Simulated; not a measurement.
# LiGeBr3 in Imma, a phase reached by a soft mode: a soft mode frozen in

Aim: this structure of LiGeBr3 in Imma, a phase reached by a soft mode is to be tested for unstable modes, and one is followed downhill.

Program: an electronic-structure code. Level of theory: DFT LDA, scalar-relativistic, plane waves, PAW; PAW set soft_1. Results are calculated unless marked as measured.

The structure was built from a prototype and need not be the compound's stable phase.

In doubt: the program warns that the response may not be converged on this k-mesh (step 2), which bears on the force constants and all frequencies.

**1. Set-up**

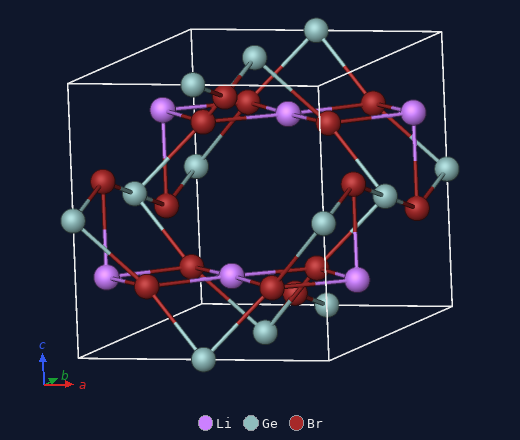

The starting structure, seen slightly off an axis (lithium purple, germanium teal, bromine red). This picture shows the conventional cell, with its axes. Some periodic images of atoms are drawn too.

**2. Zone-centre response**

This phase was reached earlier by freezing in an unstable mode of a structure of higher symmetry and relaxing. Its zone-centre modes can show that it is still unstable.

Input file input.yaml:

```yaml
crystal:
  lattice:
    - [-3.6566058038, 5.208193526, 3.8273443096]
    - [3.6566058038, -5.208193526, 3.8273443096]
    - [3.6566058038, 5.208193526, -3.8273443096]
  atoms:
    - { symbol: Li, position: [0.4952126937, 0.2452126937, 0.25] }
    - { symbol: Li, position: [0.5047873063, 0.7547873063, 0.75] }
    - { symbol: Ge, position: [0.5, 0.5, 0.0] }
    - { symbol: Ge, position: [0.0, 0.5, 0.5] }
    - { symbol: Br, position: [0.6819450149, 0.0, 0.1819450149] }
    - { symbol: Br, position: [0.3180549851, 0.0, 0.8180549851] }
    - { symbol: Br, position: [0.3180549851, 0.5, 0.3180549851] }
    - { symbol: Br, position: [0.6819450149, 0.5, 0.6819450149] }
    - { symbol: Br, position: [0.8433742532, 0.5933742532, 0.25] }
    - { symbol: Br, position: [0.1566257468, 0.4066257468, 0.75] }
kpoints:
  mp_grid: { grid: [4, 4, 4] }
hamiltonian:
  xc: lda
  pseudopotentials: { kind: paw, paw: { folder: soft_1 }, xc_functional: pbe }
scf:
  occupations: { method: fixed }
output:
  eigenvalues: true
phonons:
  method: dfpt
  dielectric: true
  rigid_motions: translations
```

The run is started by

```sh
dft run input.yaml --threads 8 --pin off --max-ram 16384MiB --backend cpu --events-out ev --progress --plain --runs-dir out
```

Numbers of over 12 decimals in the logs are rounded to 6 here.

The program printed:

```text
Engine: dft, aarch64-unknown-linux-gnu
Pseudopotentials: kind: paw
Pseudopotential: Li, paw, valence charge 3, recommended cutoff 420 eV (normal), soft_1/Li.paw
Pseudopotential: Ge, paw, valence charge 14, recommended cutoff 420 eV (normal), soft_1/Ge.paw
Pseudopotential: Br, paw, valence charge 7, recommended cutoff 420 eV (normal), soft_1/Br.paw
Functional definition: SPW92
  exchange = slater_x
  correlation = pw_c
Crystal: 10 atoms, lattice volume = 291.557 Å³
Basis set: ecut = 420 eV, 5701 PW (Γ), exchange–correlation on 100×100×100 points (8 copies of the dense FFT grid, shifted against one another)
Bands: 48, of which v1, the nominal top of the filled ones, is band 38 counted from 1 (37 counted from 0)
Symmetry: 8 space group operations
k-points: 36 of 64 (irreducible under 1 space group operation, time reversal used)
Non-local potential: Li, projectors of the file, l = 0: 3, l = 1: 2, l = 2: 1
Non-local potential: Ge, projectors of the file, l = 0: 2, l = 1: 2, l = 2: 3, l = 3: 1
Non-local potential: Br, projectors of the file, l = 0: 2, l = 1: 2, l = 2: 2
PAW form: soft (Blöchl's): semilocal exchange-correlation on the pseudo side does not see the compensation charge
PAW frozen core: Ge, regenerated for the run's functional, and the local potential with it (the file was generated under x = pbe(κ = 0.804, μ = 0.219515), c = pbe(β = 0.066725))
PAW frozen core: Br, regenerated for the run's functional, and the local potential with it (the file was generated under x = pbe(κ = 0.804, μ = 0.219515), c = pbe(β = 0.066725))
PAW one-centre angular grid: Li, 110 points (default); XC on 64 Gauss nodes
PAW one-centre angular grid: Ge, 590 points (default); XC on 64 Gauss nodes
PAW one-centre angular grid: Br, 110 points (default); XC on 64 Gauss nodes
Initial density: superposition of atomic densities (chi_scale 0.1, normalization cell, long waves kept (reshape's long-wave potential 0.05 eV rms))
Initial wavefunctions: pseudopotential atomic-orbital guess
Functional: x = slater, c = lda
SCF iter   1: F=—  HF=-25008.338277 eV  |F-HF|=—  |Δ(HF+E_count)|=         —  Δρ=3.30e-2  dr2=4.66e0  ethr=3.10e-3  ⟨swp⟩=5.0  Hψ=5627  notcnv=0  defer=272
preconditioner: auto → Resta (q_TF=auto, 2.181 Å⁻¹)  ε∞=3.5  [insulator: Δε(μ)=0.250 eV  Ē_g=9.906 eV  n_scr=58 (ndim 8)  ℏωp=15.7 eV  f_vac=0.119  ε∞_Penn≈3.5]
SCF iter   2: F=—  HF=-25006.833459 eV  |F-HF|=—  |Δ(HF+E_count)|=    1.50e0  Δρ=1.28e-2  dr2=7.58e-1  ethr=3.10e-3  ⟨swp⟩=3.0  Hψ=3529  notcnv=0  defer=270
SCF iter   3: F=—  HF=-25006.538279 eV  |F-HF|=—  |Δ(HF+E_count)|=   2.95e-1  Δρ=4.22e-3  dr2=8.90e-2  ethr=9.97e-4  ⟨swp⟩=2.2  Hψ=3012  notcnv=0  defer=284
SCF iter   4: F=—  HF=-25006.515907 eV  |F-HF|=—  |Δ(HF+E_count)|=   2.24e-2  Δρ=1.54e-3  dr2=1.13e-2  ethr=1.17e-4  ⟨swp⟩=3.0  Hψ=3071  notcnv=0  defer=288
SCF iter   5: F=—  HF=-25006.518524 eV  |F-HF|=—  |Δ(HF+E_count)|=   2.62e-3  Δρ=3.61e-4  dr2=1.10e-3  ethr=1.49e-5  ⟨swp⟩=2.0  Hψ=2997  notcnv=0  defer=288
SCF iter   6: F=—  HF=-25006.518901 eV  |F-HF|=—  |Δ(HF+E_count)|=   3.77e-4  Δρ=1.25e-4  dr2=1.09e-4  ethr=1.45e-6  ⟨swp⟩=2.0  Hψ=2876  notcnv=0  defer=282
SCF iter   7: F=—  HF=-25006.519023 eV  |F-HF|=—  |Δ(HF+E_count)|=   1.22e-4  Δρ=4.49e-5  dr2=1.57e-5  ethr=1.44e-7  ⟨swp⟩=2.0  Hψ=2919  notcnv=0  defer=237
SCF iter   8: F=—  HF=-25006.519033 eV  |F-HF|=—  |Δ(HF+E_count)|=   1.02e-5  Δρ=9.66e-6  dr2=4.96e-7  ethr=2.06e-8  ⟨swp⟩=2.0  Hψ=2925  notcnv=0  defer=195
SCF iter   9: F=—  HF=-25006.518978 eV  |F-HF|=—  |Δ(HF+E_count)|=   5.50e-5  Δρ=3.90e-6  dr2=7.81e-8  ethr=6.53e-10  ⟨swp⟩=2.0  Hψ=3024  notcnv=0  defer=161
SCF iter  10: F=—  HF=-25006.518978 eV  |F-HF|=—  |Δ(HF+E_count)|=   3.48e-9  Δρ=6.84e-7  dr2=2.19e-9  ethr=1.03e-10  ⟨swp⟩=2.0  Hψ=2328  notcnv=0  defer=162
SCF iter  11: F=—  HF=-25006.518978 eV  |F-HF|=—  |Δ(HF+E_count)|=   2.66e-9  Δρ=2.29e-7  dr2=2.49e-10  ethr=2.88e-12  ⟨swp⟩=2.1  Hψ=2421  notcnv=0  defer=162
SCF iter  12: F=-25006.518978 eV  HF=-25006.518978 eV  |F-HF|=7.28e-12  |Δ(HF+E_count)|=  4.00e-10  Δρ=6.32e-8  dr2=1.48e-11  ethr=1.00e-12  ⟨swp⟩=18.9  Hψ=12036  notcnv=0
SCF 1 converged in 12 iterations: F = -25006.518978 eV  dr2 = 1.48e-11
  greatest PAW one-centre occupation: 1.000 electrons in one spin orbital (limit 2), on the Li atom at site 1 (counted from 0), in its partial waves of l = 0
NSCF: frozen V_eff on 4 k-points
DFPT response loops at Γ: preconditioner auto → none (the input reference at scf.mixing.eps_inf says where Resta's filter doesn't serve); β = 0.50; Broyden in place of MSR1
── the response to a field inside a basis, on 8×8×8 k-points: an SCF that follows is theirs, and a resumed run solves both again ──
Bands: 39, of which v1, the nominal top of the filled ones, is band 38 counted from 1 (37 counted from 0)
k-points: 94 of 512
Initial density: handed on by an earlier stage of this run
Initial wavefunctions: pseudopotential atomic-orbital guess (no wavefunctions were taken with the density)
Eigensolver: Dense (94 Hₖ)
SCF iter   1: F=—  HF=-25006.409581 eV  |F-HF|=—  |Δ(HF+E_count)|=         —  Δρ=2.33e-4  dr2=9.96e-5  ethr=1.00e-1
preconditioner: auto → Resta (q_TF=auto, 2.181 Å⁻¹)  ε∞=4.9  [insulator: Δε(μ)=0.808 eV  Ē_g=7.909 eV  n_scr=58 (ndim 8)  ℏωp=15.7 eV  f_vac=0.159  ε∞_Penn≈4.9]
SCF iter   2: F=—  HF=-25006.409583 eV  |F-HF|=—  |Δ(HF+E_count)|=   2.43e-6  Δρ=1.27e-4  dr2=2.72e-5  ethr=1.31e-7
SCF iter   3: F=—  HF=-25006.409590 eV  |F-HF|=—  |Δ(HF+E_count)|=   6.78e-6  Δρ=2.41e-5  dr2=1.68e-6  ethr=3.58e-8
SCF iter   4: F=—  HF=-25006.409590 eV  |F-HF|=—  |Δ(HF+E_count)|=   2.42e-7  Δρ=7.09e-6  dr2=2.64e-7  ethr=2.22e-9
SCF iter   5: F=-25006.409590 eV  HF=-25006.409590 eV  |F-HF|=3.03e-8  |Δ(HF+E_count)|=   1.10e-7  Δρ=2.26e-6  dr2=3.89e-8  ethr=3.48e-10
SCF 1 converged in 5 iterations: F = -25006.409590 eV  dr2 = 3.89e-8
DFPT response loops at Γ: mixed as the last ones told, above
WARN: field response: ε∞ stands inside a basis, on 8×8×8 points; the force constants stand on the 4×4×4 k-mesh, whose period is 9.42 times the interband length at k = (0.0000, 0.0000, 0.0000), direct gap 0.660 eV, under 14: take them and everything formed from them as unconverged, and compare with a denser kpoints.mp_grid
SCF converged after 12 iterations
Free energy (F): -25006.518978 eV
Harris-Foulkes:  -25006.518978 eV  (|F-HF|=7.28e-12)
Internal energy: -25006.518978 eV  (E = F + TS)
E sigma→0 (E₀):  -25006.518978 eV
Fermi energy:    3.085453 eV
--- Per-component energies (eV) ---
  E_band       = -782.359115
  E_kinetic    = 1009.331606
  E_local      = -7800.133100  (includes V_loc(G=0)·N_el)
  E_nonlocal   = 709.266314
  E_hartree    = 3370.659057
  E_xc         = -1331.968761
  E_vxc        = -814.489732  (∫ρ·V_xc dr)
  E_paw        = -17253.122667  (= ΣΔE_a)
  E_vpaw       = -627.653042  (= ΣTr[D̂ρ^β])
  E_aug_tail   = 0.000538  (compensation charges beyond the density's cutoff)
  E_ewald      = -3715.607686
  E_core_change = 5.055721  (= ΣΔE_core)
  E_smearing   = -0.000000  (= −TS)
  E_closure    = 0.000000  (closes the sum)
  Σ components = -25006.518978   (vs F -25006.518978, Δ=0.00e0)
--- Band table (eV; the first three rows and the last of 36) ---
  k-point 0: bands = [... 34 lower, 1.0968, 1.1975, 1.2295, 3.0855, 3.7456, 4.2230, 4.3499, 6.2289, ... 6 higher]
  k-point 1: bands = [... 34 lower, 0.9826, 1.0127, 1.3436, 2.2754, 4.6184, 4.7365, 5.1860, 6.5862, ... 6 higher]
  k-point 2: bands = [... 34 lower, 0.9833, 0.9833, 1.5177, 1.5177, 5.7885, 5.7885, 6.1658, 6.1658, ... 6 higher]
  k-point 35: bands = [... 34 lower, 0.9285, 1.1883, 1.6341, 1.8818, 4.3913, 4.6245, 4.8067, 7.3755, ... 6 higher]
--- Phonons (Γ-DFPT): 12 representative perturbations + reference, on 36 of 64 k-points (Σ response iterations 45) ---
  k mesh reduced under 1 symmetry operation, with k and −k counted as one. Each operation leaves every solved perturbation unchanged. A smaller set is not considered because the run solves the response to a homogeneous field
  ASR residual: 6.645e-5 → 0.000e0 eV/Å²; symmetrization residual: 1.289e-5 eV/Å²
  ASR residual per site (eV/Å²): 2.95e-6 2.95e-6 1.48e-5 1.48e-5 3.46e-5 3.46e-5 3.46e-5 3.46e-5 6.65e-5 6.65e-5
  Γ frequencies (cm⁻¹): -74.70 0.00 0.00 0.00 25.08 28.91 38.87 40.68 49.03 61.06 61.65 68.35 71.36 72.64 75.86 88.30 100.01 104.98 131.84 133.40 138.00 138.14 140.27 166.61 192.26 200.38 219.12 262.45 263.19 308.46
  ε∞ (high-frequency dielectric tensor):
        6.009504     0.000000     0.000000
        0.000000     7.591989     0.000000
        0.000000     0.000000     6.384570
  softest optical mode at Γ: -74.70 cm⁻¹; the repairs (sum rule, projections) moved no ω² at Γ by more than (3.92 cm⁻¹)²
  Born effective charges Z* (e; rows j = field, columns β = displacement):
    site 0:
         1.35486    0.00000    0.00000
        -0.00000    1.41002    0.00000
         0.00000    0.00000    0.62980
    site 1:
         1.35486    0.00000    0.00000
        -0.00000    1.41002    0.00000
         0.00000    0.00000    0.62980
    site 2:
         4.32413    0.00000    0.00000
        -0.00000    5.56282    0.67837
         0.00000   -1.93292    4.50716
    site 3:
         4.32413    0.00000    0.00000
        -0.00000    5.56282   -0.67837
         0.00000    1.93292    4.50716
    site 4:
        -2.60527    0.00000   -1.87780
        -0.00000   -0.72232    0.00000
        -2.02253   -0.00000   -2.20243
    site 5:
        -2.60527    0.00000   -1.87780
        -0.00000   -0.72232    0.00000
        -2.02253   -0.00000   -2.20243
    site 6:
        -2.60527    0.00000    1.87780
         0.00000   -0.72232    0.00000
         2.02253    0.00000   -2.20243
    site 7:
        -2.60527   -0.00000    1.87780
        -0.00000   -0.72232    0.00000
         2.02253    0.00000   -2.20243
    site 8:
        -0.46845    0.00000    0.00000
        -0.00000   -5.52819    0.00000
         0.00000    0.00000   -0.73210
    site 9:
        -0.46845    0.00000    0.00000
        -0.00000   -5.52819    0.00000
         0.00000    0.00000   -0.73210
  Z* charge neutrality: 1.242e-2 e pre-enforcement
  solved inside a basis spanned on kpoints, on 8×8×8 k-points, its susceptibility summed on 10×10×10: ε∞ is read to err by 5.0e-2, Z* by 4.0e-2 e (field_mesh: kpoints solves on kpoints); Z* is corrected for what the basis lacks
  optical modes at Γ without the LO–TO term, one row a degenerate level:
      ω (cm⁻¹)  modes    IR ((D/Å)²/amu)
        -74.70      1            36.3119
         25.08      1             0.0000
         28.91      1             0.4934
         38.87      1             0.0000
         40.68      1            11.6938
         49.03      1            20.7550
         61.06      1             0.1296
[...]
optical modes at Γ + LO–TO along q̂ = [1.0000, 0.0000, 0.0000]:
      ω (cm⁻¹)  modes    IR ((D/Å)²/amu)
[...]
optical modes at Γ + LO–TO along q̂ = [0.0000, 1.0000, 0.0000]:
      ω (cm⁻¹)  modes    IR ((D/Å)²/amu)
[...]
optical modes at Γ + LO–TO along q̂ = [0.0000, 0.0000, 1.0000]:
      ω (cm⁻¹)  modes    IR ((D/Å)²/amu)
[...]
133.40      1             5.5974
        138.00      1             0.0000
        138.14      1             0.0000
        140.27      1             0.0000
        166.61      1             0.0000
        175.73      1            16.6175
        192.26      1             0.0000
        200.38      1            14.7393
        232.85      1            11.5057
        262.45      1             0.0000
        263.19      1             0.0000
        308.46      1             9.3816
```

Elapsed: 3.5 min, on 8 threads of Arm Neoverse V2, shared host; peak memory 2.9 GiB.

This step gave:

- gap on the k-mesh: 0.6602 eV
- volume per atom: 29.16 Å³
- sum-rule residual before enforcement: 6.65e-5 eV/Å²
- miss of the charge sum rule: 0.01242 e
- estimated error of the dielectric tensor: 0.05044
- estimated error of the Born charges: 0.04018 e
- point group: mmm
- highest optical mode at the zone centre (no LO-TO term): 308.5 cm⁻¹
- lowest optical zone-centre mode: -74.7 cm⁻¹
- mean high-frequency dielectric constant: 6.662
- largest Born charge (third of the trace): 4.798 e
- top of the zone-centre spectrum with the field: 330.7 cm⁻¹

Patterns of degenerate modes are one choice out of their space. Modes at Γ, with each element's share of the kinetic energy (negative means imaginary):

```
mode  frequency (cm⁻¹)  symmetry  Li %  Ge %  Br %
   1             -74.7       B2u     0    46    54
   2               0.0  acoustic     2    23    75
   3               0.0  acoustic     2    23    75
   4               0.0  acoustic     2    23    75
   5              25.1       B1g     0     0   100
   6              28.9       B3u     1     0    99
   7              38.9       B2g     0     0   100
   8              40.7       B3u     0    74    26
   9              49.0       B1u     0    73    26
  10              61.1       B2u     2    38    61
  11              61.6        Au     0     0   100
  12              68.3       B3g     1     0    99
  13              71.4        Ag     2     0    98
  14              72.6       B1u     0    11    89
  15              75.9       B3u     0     3    96
  16              88.3       B2g     1     0    99
  17             100.0        Ag     3     0    97
  18             105.0       B1u     1     3    96
  19             131.8       B1u    29    63     9
  20             133.4       B2u     9    81    10
  21             138.0       B3g     1     0    99
  22             138.1       B1g     0     0   100
  23             140.3        Au     0   100     0
  24             166.6       B3g     1     0    99
  25             192.3        Ag    95     0     5
  26             200.4       B3u    96     0     4
  27             219.1       B1u    68    27     5
  28             262.4       B2g    98     0     2
  29             263.2       B3g    97     0     3
  30             308.5       B2u    87    12     1
```

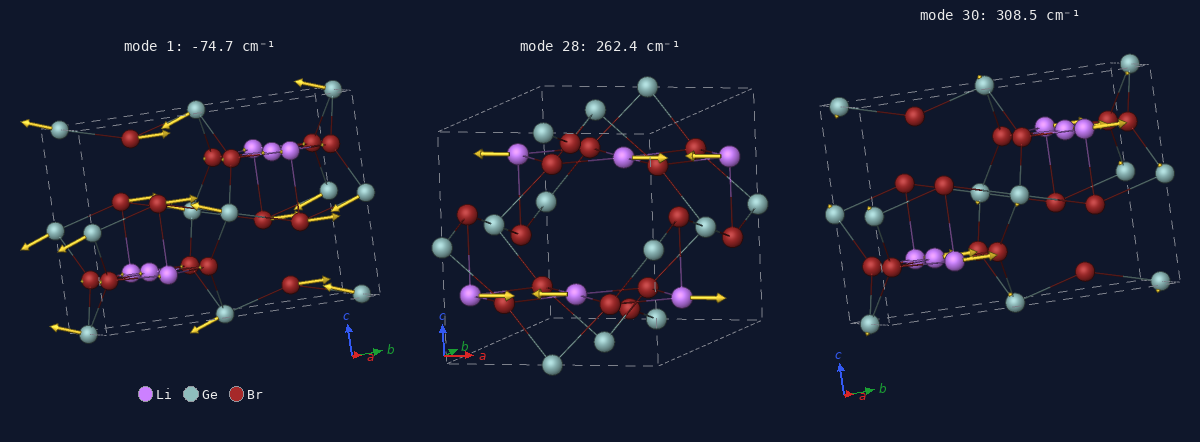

Displacement patterns of modes 1, 28 and 30 at Γ; arrows are exaggerated. Some periodic images of atoms are drawn too.

Before it was imposed, the acoustic sum rule was missed by 6.6e-5 eV/Å² and the charge sum rule by 0.012 e. Small misses are needed for a sound result but don't prove that mesh and cutoff are converged. The lowest optical mode is imaginary, 74.7i cm⁻¹, so the energy falls along it.

The log warns of the k mesh: “the force constants stand on the 4×4×4 k-mesh, whose period is 9.42 times the interband length at k = (0.0000, 0.0000, 0.0000), direct gap 0.660 eV, under 14: take them and everything formed from them as unconverged”.

**3. The mode frozen in, largest atomic shift 0 Å**

The mode followed lies at Γ with frequency 74.7i cm⁻¹, the softest among the wavevectors solved. At small amplitude the distorted cell has space group no. 46 by a symmetry search on the positions. The undistorted cell that holds it gives the zero of energy on the same k mesh.

Edit input.yaml of step 2 so:

```diff
@@ -22,8 +22,6 @@
 scf:
-  occupations: { method: fixed }
+  occupations: { method: gaussian, width: 0.02 }
 output:
+  forces: true
+  stress: true
   eigenvalues: true
-phonons:
-  method: dfpt
-  dielectric: true
-  rigid_motions: translations
```

The program printed:

```text
[...]
Crystal: 10 atoms, lattice volume = 291.557 Å³
Basis set: ecut = 420 eV, 5701 PW (Γ)
Bands: 48, of which v1, the nominal top of the filled ones, is band 38 counted from 1 (37 counted from 0)
Symmetry: 8 space group operations
[...]
k-points: 18 of 64
[...]
k-point 0: bands = [... 34 lower, 1.0968, 1.1974, 1.2296, 3.0854, 3.7456, 4.2230, 4.3499, 6.2288, ... 5 higher]
  k-point 1: bands = [... 34 lower, 0.9825, 1.0127, 1.3436, 2.2754, 4.6184, 4.7365, 5.1860, 6.5862, ... 5 higher]
  k-point 2: bands = [... 34 lower, 0.9832, 0.9832, 1.5177, 1.5177, 5.7885, 5.7885, 6.1658, 6.1658, ... 5 higher]
  k-point 17: bands = [... 34 lower, 0.9286, 1.1883, 1.6340, 1.8819, 4.3913, 4.6245, 4.8066, 7.3756, ... 5 higher]
[key lines of the parts left out:]
SCF converged after 9 iterations
Free energy (F): -25006.518976 eV
Fermi energy:    3.415527 eV
P = ⅓ Tr σ = -0.0005 GPa (-0.005 kbar)
```

The job ended after 2.4 s (8 threads; peak memory 1 GiB).

This step gave:

| Item | Value |
| --- | --- |
| pressure | -5.17e-4 GPa |
| energy from the undistorted cell | 0 meV/atom |

At this level the gap is 0.66 eV on the k-mesh of the self-consistent run, which can miss the band edges.

**4. The mode frozen in, largest atomic shift 0.08 Å**

The atoms are moved along the unstable eigenvector, the largest shift by 0.08 Å, with the cell fixed.

input.yaml, the sections that differ from step 3:

```yaml
crystal:
  lattice:
    - [-3.6566058038, 5.208193526, 3.8273443096]
    - [3.6566058038, -5.208193526, 3.8273443096]
    - [3.6566058038, 5.208193526, -3.8273443096]
  atoms:
    - { symbol: Li, position: [0.4958705037, 0.2452126937, 0.2506578101] }
    - { symbol: Li, position: [0.5054451164, 0.7547873063, 0.7506578101] }
    - { symbol: Ge, position: [0.5105632572, 0.5034870646, 0.0070761926] }
    - { symbol: Ge, position: [0.003589128, 0.4965129354, 0.5070761926] }
    - { symbol: Br, position: [0.6825405428, 0.0, 0.1825405428] }
    - { symbol: Br, position: [0.318650513, 0.0, 0.818650513] }
    - { symbol: Br, position: [0.318650513, 0.5, 0.318650513] }
    - { symbol: Br, position: [0.6825405428, 0.5, 0.6825405428] }
    - { symbol: Br, position: [0.835694047, 0.5933742532, 0.2423197938] }
    - { symbol: Br, position: [0.1489455406, 0.4066257468, 0.7423197938] }
# kpoints, hamiltonian, scf, output: as in step 3
```

The program printed:

```text
[...]
Crystal: 10 atoms, lattice volume = 291.557 Å³
Basis set: ecut = 420 eV, 5701 PW (Γ)
Bands: 48, of which v1, the nominal top of the filled ones, is band 38 counted from 1 (37 counted from 0)
Symmetry: 4 space group operations
[...]
k-points: 18 of 64 (time reversal used)
[...]
k-point 0: bands = [... 34 lower, 1.0636, 1.1442, 1.2513, 3.0912, 3.7848, 4.3860, 4.3880, 6.2261, ... 5 higher]
  k-point 1: bands = [... 34 lower, 0.9404, 0.9885, 1.3272, 2.3161, 4.6514, 4.8057, 5.2673, 6.5869, ... 5 higher]
  k-point 2: bands = [... 34 lower, 0.9414, 0.9414, 1.5448, 1.5448, 5.8067, 5.8067, 6.2137, 6.2137, ... 5 higher]
  k-point 17: bands = [... 34 lower, 0.9513, 1.1795, 1.5582, 1.9406, 4.4271, 4.7841, 4.8399, 7.3933, ... 5 higher]
[key lines of the parts left out:]
SCF converged after 9 iterations
Free energy (F): -25006.529584 eV
Fermi energy:    3.438015 eV
P = ⅓ Tr σ = 0.2281 GPa (2.281 kbar)
```

Elapsed: 3.3 s, on 8 threads; peak memory 0.9 GiB; 24 s of CPU time.

Numbers from this step:

| Property | Result |
| --- | --- |
| pressure | 0.2281 GPa |
| gap on the k-mesh | 0.6936 eV |
| energy from the undistorted cell | -1.061 meV/atom |

The energy, extrapolated to zero smearing, is -1.06 meV/atom against the undistorted cell.

The run ends at a pressure of 0.23 GPa, with forces up to 0.054 eV/Å.

[end of part 1 of 3]

[Logs are printed without paths, hosts, clocks, repeated set-up lines and the standing remarks that a program may print on its own settings, such as how far it seeks lower states.]

[Hosts, paths, dates, database ids (printed as entryN), source tags and the programs' standing remarks are cut or masked in the printed files.]
